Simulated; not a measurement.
# CH2 on Nb(110), hollow start, 2x2 cell: photoemission fingerprints

Aim: how the adsorbate changes the work function, the valence spectrum and the core levels in CH2 on Nb(110), hollow start, 2x2 cell.

Calculated with an electronic-structure code; DFT, PBE, plane-wave PAW, default files, scalar-relativistic.

### Step 1. Set-up

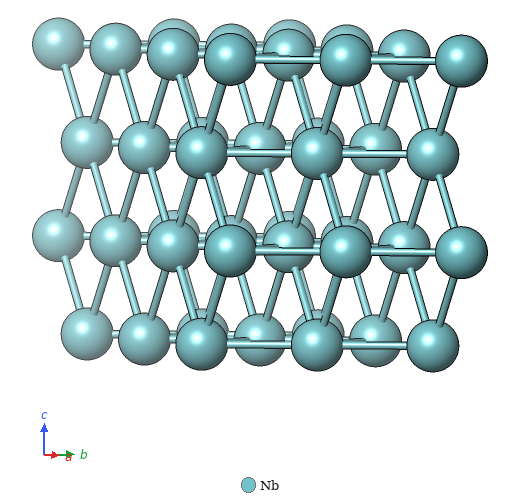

The starting structure, seen from the side, with the c axis up (niobium teal). 3×2×1 cells are drawn. Some periodic images of atoms are drawn too.

The cell holds 4 atoms: 4 Nb. Its edges and angles: a = 3.310 Å, b = 2.867 Å, c = 22.022 Å, α = 90.0°, β = 90.0°, γ = 54.7°. It derives from Nb. Vacuum lies along c.

### Step 2. The clean face

The clean face is the reference for what the added atoms change.

Contents of input.yaml:

```yaml
crystal:
  lattice:
    - [3.31, 0.0, 0.0]
    - [1.655, 2.3405234457, 0.0]
    - [0.0, 0.0, 22.0215703372]
  atoms:
    - { symbol: Nb, position: [0.0, 0.0, 0.659424833] }
    - { symbol: Nb, position: [0.5, 0.0, 0.553141611] }
    - { symbol: Nb, position: [0.0, 0.0, 0.446858389] }
    - { symbol: Nb, position: [0.5, 0.0, 0.340575167] }
kpoints:
  mp_grid: { grid: [16, 16, 1] }
scf:
  occupations: { method: fermi_dirac, width: 0.05 }
  n_extra_bands: 12
hamiltonian:
  xc: pbe
  pseudopotentials: { kind: paw }
output:
  forces: true
  write_potential: true
  volumetric_format: []
  dos:
    projected: true
    de: 0.05
    e_range: [-30, 12]
    method: { smearing: { sigma: 0.1, scheme: gaussian } }
efield:
  axis: 3
  dipole_correction: true
relax:
  f_tol: 0.03
  max_steps: 50
  constraints: [{ sites: [2, 3] }]
```

On the command line:

```
$ dft run input.yaml --threads 8 --pin off --max-ram 20480MiB --backend cpu --events-out ev --progress --plain --runs-dir out
```

Numbers of over 12 decimals in the logs are rounded to 6 here.

The log of the run:

```text
scf.n_extra_bands = 12 over 26 filled bands (N_el = 52.0): the run solves 38 bands
Engine: dft, aarch64-unknown-linux-gnu
Pseudopotentials: kind: paw
Pseudopotential: Nb, paw, valence charge 13, recommended cutoff 420 eV (normal), Nb.paw
Functional definition: PBE
  parameter kappa = 0.804
  parameter beta = 0.066725
  exchange = pbe_x(kappa = kappa, mu = beta*pi^2/3)
  correlation = pbe_c(beta = beta)
Crystal: 4 atoms, lattice volume = 170.604 Å³
Basis set: ecut = 420 eV, 3347 PW (Γ), exchange–correlation on 48×40×300 points (8 copies of the dense FFT grid, shifted against one another)
Bands: 38, of which v1, the nominal top of the filled ones, is band 26 counted from 1 (25 counted from 0)
Symmetry: 4 space group operations
k-points: 73 of 256
Non-local potential: Nb, projectors of the file, l = 0: 3, l = 1: 2, l = 2: 2, l = 3: 1
PAW form: soft (Blöchl's): semilocal exchange-correlation on the pseudo side does not see the compensation charge
PAW one-centre angular grid: Nb, 590 points (default); XC on 64 Gauss nodes
Initial density: superposition of atomic densities (neutral atoms: chi_scale 0, normalization atom), corrected by the library's trained network
Initial wavefunctions: pseudopotential atomic-orbital guess
Functional: x = pbe(κ = 0.804, μ = 0.219515), c = pbe(β = 0.066725)
SCF iter   1: F=—  HF=-18207.215434 eV  |F-HF|=—  |Δ(HF+E_count)|=         —  Δρ=1.05e-2  dr2=3.48e0  ethr=1.77e-3  p=0.000 e·Å  D=1.42e-13 V/Å  ΔV_dip=-0.00 eV  dr2_dipole=2.90e-6  V_vac-E_F(+/−)=4.88/4.88 eV  ⟨swp⟩=7.4  Hψ=11995  notcnv=0  defer=36
efield: sawtooth ramp at fractional position 0.9500 (placed from the atoms, in the widest stretch of the axis that holds none; the zero of the levels goes with the place), width 0.1000; the density the first Hamiltonian is built on has a dipole p = 0.000 e·Å; the dipole correction subtracts the counter field D = 1.42e-13 V/Å, which shifts the + side's vacuum level by -0.00 eV against the − side's; the planar-averaged density in the ramp window peaks in size at 2.9e-5 e/Å³
preconditioner: auto → LDOS  [metal: Δε(μ)=0.003 eV  Ē_g=4.469 eV  σ=0.050 eV  W_gap=0.01  n_scr=14 (ndim 8)  ℏωp=12.7 eV  f_vac=0.492  D(μ)=4.91/eV (n_scr^D=16)  β→1.0]
SCF iter   2: F=—  HF=-18207.107962 eV  |F-HF|=—  |Δ(HF+E_count)|=   1.07e-1  Δρ=3.13e-3  dr2=1.68e-1  ethr=1.77e-3  p=-0.000 e·Å  D=-4.60e-7 V/Å  ΔV_dip=0.00 eV  dr2_dipole=1.10e-6  V_vac-E_F(+/−)=4.48/4.48 eV  ⟨swp⟩=1.9  Hψ=3644  notcnv=0  defer=169
SCF iter   3: F=—  HF=-18207.104222 eV  |F-HF|=—  |Δ(HF+E_count)|=   3.74e-3  Δρ=7.89e-4  dr2=1.03e-2  ethr=3.22e-4  p=-0.000 e·Å  D=-2.35e-6 V/Å  ΔV_dip=0.00 eV  dr2_dipole=1.99e-7  V_vac-E_F(+/−)=4.55/4.55 eV  ⟨swp⟩=2.0  Hψ=3087  notcnv=0  defer=239
SCF iter   4: F=—  HF=-18207.103559 eV  |F-HF|=—  |Δ(HF+E_count)|=   6.63e-4  Δρ=1.85e-4  dr2=1.20e-4  ethr=1.97e-5  p=0.000 e·Å  D=6.91e-7 V/Å  ΔV_dip=-0.00 eV  dr2_dipole=2.98e-9  V_vac-E_F(+/−)=4.53/4.53 eV  ⟨swp⟩=2.0  Hψ=3257  notcnv=0  defer=240
iter 5 did not close the SCF: its close was put off for the readings that it lacked (scf_convergence_deferred on its scf_iter line)
SCF iter   5: F=-18207.103558 eV  HF=-18207.103557 eV  |F-HF|=1.06e-6  |Δ(HF+E_count)|=   2.18e-6  Δρ=3.83e-5  dr2=4.32e-6  ethr=2.30e-7  p=0.000 e·Å  D=3.86e-7 V/Å  ΔV_dip=-0.00 eV  dr2_dipole=1.71e-10  V_vac-E_F(+/−)=4.53/4.53 eV  ⟨swp⟩=2.0  Hψ=3462  notcnv=0  defer=238
SCF iter   6: F=-18207.103560 eV  HF=-18207.103561 eV  |F-HF|=5.83e-7  |Δ(HF+E_count)|=   3.66e-6  Δρ=1.23e-5  dr2=1.02e-6  ethr=8.30e-9  p=0.000 e·Å  D=3.00e-7 V/Å  ΔV_dip=-0.00 eV  dr2_dipole=1.96e-12  V_vac-E_F(+/−)=4.53/4.53 eV  ⟨swp⟩=13.8  Hψ=23630  notcnv=0
SCF 1 converged in 6 iterations: F = -18207.103560 eV  dr2 = 1.02e-6
  greatest PAW one-centre occupation: 0.998 electrons in one spin orbital (limit 2), on the Nb atom at site 1 (counted from 0), in its partial waves of l = 0
relax step   1: F+E_penalty+E_count = -18207.10356019 eV  Δ(F+E_penalty+E_count) = +0.000e0 eV  max|allowed force component| = 4.081e-1 eV/Å  Δτ_max = 0.0000 Å  (6 SCF iters, dr2 threshold 2.25e-5 eV, accepted)
Initial density: handed on by an earlier stage of this run
Initial wavefunctions: those handed on with the density
iter 1 solved again at ethr=1.91e-3 eV; its pass at ethr=3.10e-3 eV (dr2=9.96e-1 eV) is discarded
SCF iter   1: F=—  HF=-18207.172202 eV  |F-HF|=—  |Δ(HF+E_count)|=         —  Δρ=1.13e-2  dr2=9.46e-1  ethr=1.91e-3  p=0.000 e·Å  D=2.69e-7 V/Å  ΔV_dip=-0.00 eV  dr2_dipole=9.20e-3  V_vac-E_F(+/−)=4.57/4.57 eV  ⟨swp⟩=1.0  Hψ=10262  notcnv=0  defer=191
efield: sawtooth ramp at fractional position 0.9500 (handed on by an earlier solve), width 0.1000; the density the first Hamiltonian is built on has a dipole p = 0.000 e·Å; the dipole correction subtracts the counter field D = 2.69e-7 V/Å, which shifts the + side's vacuum level by -0.00 eV against the − side's; the planar-averaged density in the ramp window peaks in size at 8.9e-6 e/Å³
preconditioner: auto → LDOS  [metal: Δε(μ)=0.016 eV  Ē_g=4.562 eV  σ=0.050 eV  W_gap=0.08  n_scr=14 (ndim 8)  ℏωp=12.7 eV  f_vac=0.498  D(μ)=4.79/eV (n_scr^D=14)  β→1.0]
SCF iter   2: F=—  HF=-18207.121773 eV  |F-HF|=—  |Δ(HF+E_count)|=   5.04e-2  Δρ=5.05e-3  dr2=1.87e-1  ethr=1.82e-3  p=0.012 e·Å  D=1.24e-2 V/Å  ΔV_dip=-0.27 eV  dr2_dipole=1.62e-3  V_vac-E_F(+/−)=4.26/4.53 eV  ⟨swp⟩=2.2  Hψ=3834  notcnv=0  defer=194
SCF iter   3: F=—  HF=-18207.107788 eV  |F-HF|=—  |Δ(HF+E_count)|=   1.40e-2  Δρ=1.83e-3  dr2=2.53e-2  ethr=3.59e-4  p=0.005 e·Å  D=4.81e-3 V/Å  ΔV_dip=-0.11 eV  dr2_dipole=1.66e-3  V_vac-E_F(+/−)=4.44/4.55 eV  ⟨swp⟩=2.8  Hψ=4238  notcnv=0  defer=235
SCF iter   4: F=—  HF=-18207.104446 eV  |F-HF|=—  |Δ(HF+E_count)|=   3.34e-3  Δρ=3.85e-4  dr2=5.27e-4  ethr=4.86e-5  p=0.005 e·Å  D=5.75e-3 V/Å  ΔV_dip=-0.13 eV  dr2_dipole=1.27e-5  V_vac-E_F(+/−)=4.42/4.54 eV  ⟨swp⟩=2.4  Hψ=4315  notcnv=0  defer=248
SCF iter   5: F=—  HF=-18207.104356 eV  |F-HF|=—  |Δ(HF+E_count)|=   8.96e-5  Δρ=1.10e-4  dr2=3.97e-5  ethr=1.01e-6  p=0.005 e·Å  D=5.71e-3 V/Å  ΔV_dip=-0.13 eV  dr2_dipole=2.86e-6  V_vac-E_F(+/−)=4.42/4.54 eV  ⟨swp⟩=2.5  Hψ=3863  notcnv=0  defer=249
SCF iter   6: F=-18207.104366 eV  HF=-18207.104372 eV  |F-HF|=5.31e-6  |Δ(HF+E_count)|=   1.54e-5  Δρ=3.19e-5  dr2=6.20e-6  ethr=2.00e-8  p=0.005 e·Å  D=5.53e-3 V/Å  ΔV_dip=-0.12 eV  dr2_dipole=2.10e-6  V_vac-E_F(+/−)=4.42/4.54 eV  ⟨swp⟩=17.6  Hψ=24575  notcnv=0
SCF 2 converged in 6 iterations: F = -18207.104366 eV  dr2 = 6.20e-6
  Residual-converged pass: ⟨swp⟩=1.0  Hψ=3066  notcnv=0  max |occ|·‖R‖ = 7.0e-9 eV (tolerance 1.0e-8 eV)  dr2=6.20e-6  dr2_onsite=3.36e-8  max |Δocc| = 4.2e-10
relax step   2: F+E_penalty+E_count = -18207.10436626 eV  Δ(F+E_penalty+E_count) = -8.061e-4 eV  max|allowed force component| = 5.159e-1 eV/Å  Δτ_max = 0.1926 Å  (6 SCF iters, dr2 threshold 1.04e-5 eV, accepted)
iter 1 solved again at ethr=4.84e-4 eV; its pass at ethr=3.10e-3 eV (dr2=2.52e-1 eV) is discarded
SCF iter   1: F=—  HF=-18207.143812 eV  |F-HF|=—  |Δ(HF+E_count)|=         —  Δρ=5.45e-3  dr2=2.55e-1  ethr=4.84e-4  p=0.005 e·Å  D=5.53e-3 V/Å  ΔV_dip=-0.12 eV  dr2_dipole=3.56e-3  V_vac-E_F(+/−)=4.40/4.52 eV  ⟨swp⟩=1.5  Hψ=9172  notcnv=0  defer=232
efield: sawtooth ramp at fractional position 0.9500 (handed on by an earlier solve), width 0.1000; the density the first Hamiltonian is built on has a dipole p = 0.005 e·Å; the dipole correction subtracts the counter field D = 5.53e-3 V/Å, which shifts the + side's vacuum level by -0.12 eV against the − side's; the planar-averaged density in the ramp window peaks in size at 6.3e-6 e/Å³
preconditioner: auto → LDOS  [metal: Δε(μ)=0.012 eV  Ē_g=4.486 eV  σ=0.050 eV  W_gap=0.06  n_scr=14 (ndim 8)  ℏωp=12.7 eV  f_vac=0.494  D(μ)=5.45/eV (n_scr^D=36)  β→1.0]
SCF iter   2: F=—  HF=-18207.130360 eV  |F-HF|=—  |Δ(HF+E_count)|=   1.35e-2  Δρ=1.94e-3  dr2=1.78e-2  ethr=4.84e-4  p=-0.000 e·Å  D=-1.48e-4 V/Å  ΔV_dip=0.00 eV  dr2_dipole=6.94e-6  V_vac-E_F(+/−)=4.55/4.55 eV  ⟨swp⟩=2.2  Hψ=3440  notcnv=0  defer=232
SCF iter   3: F=—  HF=-18207.129131 eV  |F-HF|=—  |Δ(HF+E_count)|=   1.23e-3  Δρ=9.44e-4  dr2=7.11e-3  ethr=3.42e-5  p=0.003 e·Å  D=3.26e-3 V/Å  ΔV_dip=-0.07 eV  dr2_dipole=8.46e-4  V_vac-E_F(+/−)=4.46/4.54 eV  ⟨swp⟩=3.3  Hψ=5442  notcnv=0  defer=234
SCF iter   4: F=—  HF=-18207.128123 eV  |F-HF|=—  |Δ(HF+E_count)|=   1.01e-3  Δρ=2.94e-4  dr2=6.74e-4  ethr=1.37e-5  p=0.003 e·Å  D=2.72e-3 V/Å  ΔV_dip=-0.06 eV  dr2_dipole=9.12e-5  V_vac-E_F(+/−)=4.48/4.54 eV  ⟨swp⟩=1.9  Hψ=3340  notcnv=0  defer=235
SCF iter   5: F=—  HF=-18207.128085 eV  |F-HF|=—  |Δ(HF+E_count)|=   3.77e-5  Δρ=5.31e-5  dr2=2.83e-5  ethr=1.30e-6  p=0.002 e·Å  D=2.55e-3 V/Å  ΔV_dip=-0.06 eV  dr2_dipole=5.80e-6  V_vac-E_F(+/−)=4.48/4.54 eV  ⟨swp⟩=2.1  Hψ=3300  notcnv=0  defer=235
SCF iter   6: F=-18207.128085 eV  HF=-18207.128086 eV  |F-HF|=8.02e-7  |Δ(HF+E_count)|=   5.49e-7  Δρ=1.38e-5  dr2=1.02e-6  ethr=3.20e-8  p=0.002 e·Å  D=2.60e-3 V/Å  ΔV_dip=-0.06 eV  dr2_dipole=3.11e-7  V_vac-E_F(+/−)=4.48/4.54 eV  ⟨swp⟩=16.8  Hψ=23309  notcnv=0
SCF 3 converged in 6 iterations: F = -18207.128085 eV  dr2 = 1.02e-6
relax step   3: F+E_penalty+E_count = -18207.12808502 eV  Δ(F+E_penalty+E_count) = -2.372e-2 eV  max|allowed force component| = 1.889e-2 eV/Å  Δτ_max = 0.0912 Å  (6 SCF iters, dr2 threshold 1.66e-5 eV, accepted)
iter 1 solved again at ethr=1.95e-9 eV; its pass at ethr=3.10e-3 eV (dr2=1.01e-6 eV) is discarded
SCF iter   1: F=—  HF=-18207.128060 eV  |F-HF|=—  |Δ(HF+E_count)|=         —  Δρ=1.38e-5  dr2=1.01e-6  ethr=1.95e-9  p=0.002 e·Å  D=2.60e-3 V/Å  ΔV_dip=-0.06 eV  dr2_dipole=3.09e-7  V_vac-E_F(+/−)=4.48/4.54 eV  ⟨swp⟩=1.0  Hψ=7300  notcnv=0
efield: sawtooth ramp at fractional position 0.9500 (handed on by an earlier solve), width 0.1000; the density the first Hamiltonian is built on has a dipole p = 0.002 e·Å; the dipole correction subtracts the counter field D = 2.60e-3 V/Å, which shifts the + side's vacuum level by -0.06 eV against the − side's; the planar-averaged density in the ramp window peaks in size at 6.4e-6 e/Å³
preconditioner: auto → LDOS  [metal: Δε(μ)=0.029 eV  Ē_g=4.486 eV  σ=0.050 eV  W_gap=0.14  n_scr=14 (ndim 8)  ℏωp=12.7 eV  f_vac=0.494  D(μ)=5.21/eV (n_scr^D=28)  β→1.0]
SCF iter   2: F=—  HF=-18207.128086 eV  |F-HF|=—  |Δ(HF+E_count)|=   2.62e-5  Δρ=9.91e-6  dr2=6.47e-7  ethr=1.95e-9  p=0.002 e·Å  D=2.60e-3 V/Å  ΔV_dip=-0.06 eV  dr2_dipole=8.67e-8  V_vac-E_F(+/−)=4.48/4.54 eV  ⟨swp⟩=2.3  Hψ=4093  notcnv=0
SCF iter   3: F=-18207.128086 eV  HF=-18207.128086 eV  |F-HF|=5.06e-8  |Δ(HF+E_count)|=   3.89e-8  Δρ=2.74e-6  dr2=5.70e-8  ethr=1.92e-10  p=0.002 e·Å  D=2.62e-3 V/Å  ΔV_dip=-0.06 eV  dr2_dipole=2.22e-8  V_vac-E_F(+/−)=4.48/4.54 eV  ⟨swp⟩=9.8  Hψ=19825  notcnv=0
SCF 4 converged in 3 iterations: F = -18207.128086 eV  dr2 = 5.70e-8
relax step   4: F+E_penalty+E_count = -18207.12808600 eV  Δ(F+E_penalty+E_count) = -9.780e-7 eV  max|allowed force component| = 1.875e-2 eV/Å  Δτ_max = 0.0000 Å  (3 SCF iters, accepted)
NSCF: frozen V_eff on 73 k-points
the band table was solved once a step of the walk had ended and its energy, with any forces and stress, was formed, with the checks that follow a solve (14236 applications of the Hamiltonian). They found nothing against the state; the energy, forces and stress were not computed again (output.eigenvalues in the input reference)
WARN: The output density's exchange-correlation potential varies sharply where the density is thin. Do not read a vacuum level from v_tot or v_xc, or from such a field of the output density. On a cell that repeats whose density bears no net charge and no dipole along the vacuum's axis use v_es (v_loc + v_h of the components); under efield.dipole_correction with no amplitude use v_es + v_field, which holds any externa [...]
SCF converged after 3 iterations
Free energy (F): -18207.128086 eV
Harris-Foulkes:  -18207.128086 eV  (|F-HF|=5.06e-8)
Internal energy: -18207.084410 eV  (E = F + TS)
E sigma→0 (E₀):  -18207.106248 eV
Entropy (-TS):   -0.043676 eV (-10.919 meV/atom)
Fermi energy:    5.103069 eV
Dipole field:    D = 0.002407 V/Å  (p = 0.002270 e·Å, saw-weighted, corrected)
Work function:   Φ+ = 4.4815 eV   Φ− = 4.5345 eV
Levels:          The Fermi level and band energies are counted from a zero that moves with the ramp; work functions are not
--- Per-component energies (eV) ---
  E_band       = -934.143981
  E_kinetic    = 1574.491829
  E_local      = -42885.475267  (includes V_loc(G=0)·N_el)
  E_nonlocal   = 481.648018
  E_hartree    = 20586.978599
  E_xc         = -699.150896
  E_vxc        = -847.723706  (∫ρ·V_xc dr)
  E_paw        = -12293.976255  (= ΣΔE_a)
  E_vpaw       = -431.038016  (= ΣTr[D̂ρ^β])
  E_aug_tail   = 0.000026  (compensation charges beyond the density's cutoff)
  E_efield     = 0.000003  (sawtooth field / dipole correction)
  E_vefield    = 0.002798  (∫n·V_field dr)
  E_ewald      = 15028.399534
  E_smearing   = -0.043676  (= −TS)
  E_closure    = -0.000000  (closes the sum)
  Σ components = -18207.128086   (vs F -18207.128086, Δ=0.00e0)
--- Forces (eV/Å), atoms counted from 1 ---
  atom   1  Nb     0.00000000     0.00000000     0.01341334
  atom   2  Nb     0.00000000    -0.00000000    -0.01874594
  atom   3  Nb     0.00000000    -0.00000000    -0.44294181
  atom   4  Nb     0.00000000     0.00000000     0.44835749
  max |Σ_I F_I| component: 8.31e-5 eV/Å
--- Band table (eV; the first three rows and the last of 73) ---
  k-point 0: bands = [... 22 lower, 4.5642, 4.6255, 4.7963, 5.1996, 5.3026, 5.6885, 5.7676, 6.8096, ... 8 higher]
  k-point 1: bands = [... 22 lower, 4.6241, 4.7066, 4.8528, 5.2880, 5.3458, 5.5984, 5.6077, 6.3471, ... 8 higher]
  k-point 2: bands = [... 22 lower, 4.5666, 4.9256, 5.0520, 5.1626, 5.2192, 5.4645, 5.5752, 5.7569, ... 8 higher]
  k-point 72: bands = [... 22 lower, 3.9948, 4.4507, 4.5160, 4.5972, 5.1601, 5.1754, 5.3398, 6.8803, ... 8 higher]
--- Relaxed structure (4 steps of the walk, 4 accepted, 0 SCFs on fresh bases) ---
  F+E_penalty+E_count = -18207.12808600 eV   max|allowed force component| = 1.875e-2 eV/Å
  atoms:
    - { symbol: Nb, position: [1.2027481252796598e-18, -2.4054962505593196e-18, 0.654819] }
    - { symbol: Nb, position: [0.5, 2.892983503789713e-19, 0.553696] }
    - { symbol: Nb, position: [0.0, 0.0, 0.446858389] }
    - { symbol: Nb, position: [0.5, 0.0, 0.340575167] }
```

It took 15 s on 8 threads of Arm Neoverse V2, shared host; peak memory 0.86 GiB; 2 min of CPU time.

Relaxation path:

```csv
step,energy less that of the first step (eV),largest force component (eV/Å)
1,0.0000,0.4081
2,-0.0008,0.5159
3,-0.0245,0.0189
4,-0.0245,0.0187
```

Forces are held to the 4 operations that the run works with; a distortion that breaks them can't arise in this run.

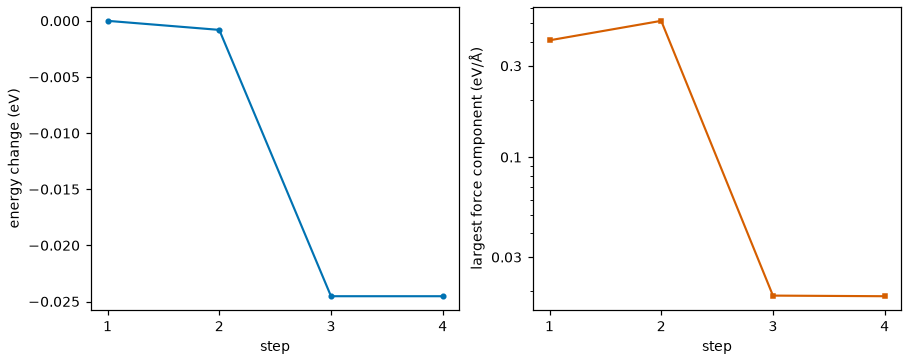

Energy and largest force along the relaxation.

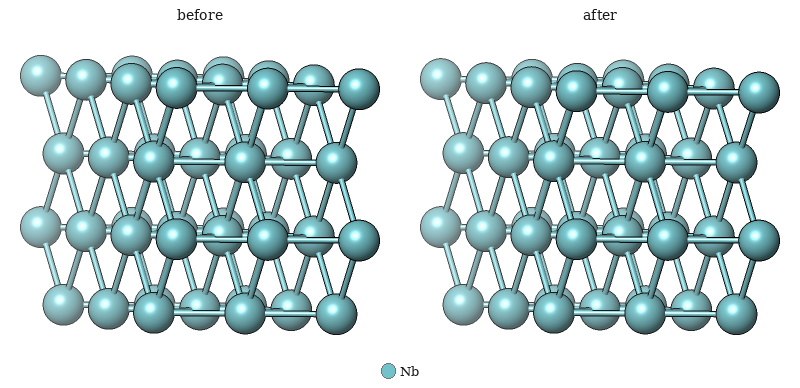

Before and after, at one scale.

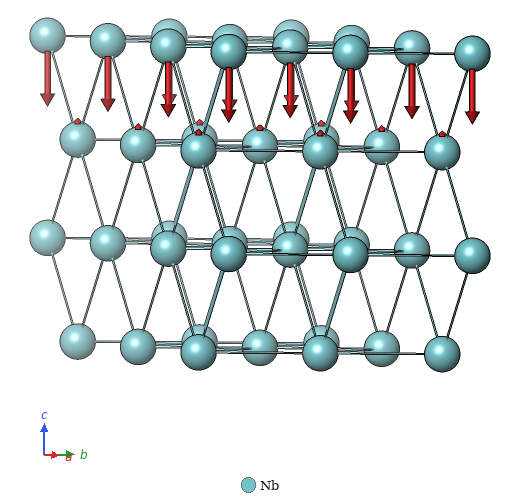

Displacements in the relaxation, exaggerated; the longest in the cell stands for 0.10 Å. 3×2×1 cells are drawn. Some periodic images of atoms are drawn too.

The atoms that moved most (Å):

```csv
atom,dx,dy,dz,length
Nb1,0.000,0.000,-0.101,0.101
Nb2,0.000,0.000,0.012,0.012
```

Numbers from this step:

```yaml
free_energy: -18207.1281 eV
energy_at_zero_smearing: -18207.1062 eV
smearing_term_ts: 0.04368 eV
fermi_energy: 5.103 eV
symmetry_operations: 4
zero_of_energy: Fermi level
share_of_occupied_states_in_no_projected_shell: 0.0074 of the occupied states in the window
dos_at_the_fermi_level: 5.204 states/eV/cell
work_function_upper_face: 4.479 eV
work_function_lower_face: 4.537 eV
```

Simulated valence spectra by photon energy, shown to 13 eV, since a deeper line would dwarf them at some energies; the 100 % can be that line's tail at the edge; this run's widths, added to any smearing of the DOS itself: Gaussian 0.2 eV, Lorentzian 0.05 eV plus 0.05 an eV of depth. Intensity against binding energy, zero at the Fermi level; values in % of the maximum within 13 eV:

```csv
binding energy (eV),21.2 eV,150 eV,1486.7 eV,5414.7 eV,5950 eV
-1,0.890,0.933,0.987,1.29,1.31
0,37.0,37.8,38.0,43.1,43.0
1,79.4,80.1,80.0,82.8,81.3
2,47.2,47.8,48.0,52.2,51.7
3,44.4,46.8,47.7,65.6,67.4
4,4.10,5.54,6.50,18.6,20.3
5,0.842,1.47,1.96,7.39,8.19
6,0.369,0.480,0.609,1.51,1.62
7,0.220,0.283,0.386,0.879,0.931
8,0.147,0.205,0.309,0.748,0.790
9,0.106,0.164,0.275,0.712,0.754
10,0.0803,0.141,0.262,0.720,0.762
11,0.0629,0.129,0.262,0.754,0.799
12,-,0.123,0.270,0.808,0.857
```

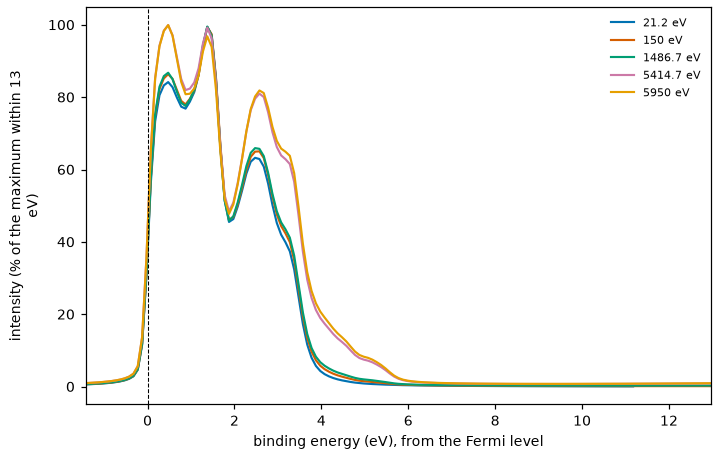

Intensity, plotted against binding energy.

Maxima picked by a test of local sharpness, so broad peaks and shoulders can be missing; peaks within 0.45 eV of a curve's cut are left out. Valence peaks, by row:

```csv
photon energy (eV),binding energy (eV),height (% of the maximum within 13 eV),main shell,its share (%)
21.2,2.5,63.29,Nb 4d,99.88
21.2,1.4,100,Nb 4d,99.96
21.2,0.45,84.2,Nb 4d,99.88
150,2.55,65.17,Nb 4d,96.68
150,1.4,100,Nb 4d,99.44
150,0.5,86.36,Nb 4d,97.53
1487,2.5,66.02,Nb 4d,94.62
1487,1.4,100,Nb 4d,98.99
1487,0.45,86.83,Nb 4d,95.82
5415,2.6,81.11,Nb 4d,72.14
5415,1.4,99.57,Nb 4d,94.62
5415,0.45,100,Nb 4d,79.28
5950,2.6,82.05,Nb 4d,68.97
5950,1.4,97.12,Nb 4d,93.83
5950,0.45,100,Nb 4d,76.7
```

(Continued in part 2 of 4.)

[Logs are printed without paths, hosts, clocks, repeated set-up lines and the standing remarks that a program may print on its own settings, such as how far it seeks lower states.]

[Hosts, paths, dates, database ids (printed as entryN), source tags and the programs' standing remarks are cut or masked in the printed files.]

[Maps of the electrostatic potential energy from the program leave out the sawtooth potential of an applied field or a dipole correction, so their vacuum need not be flat; work functions include it.]
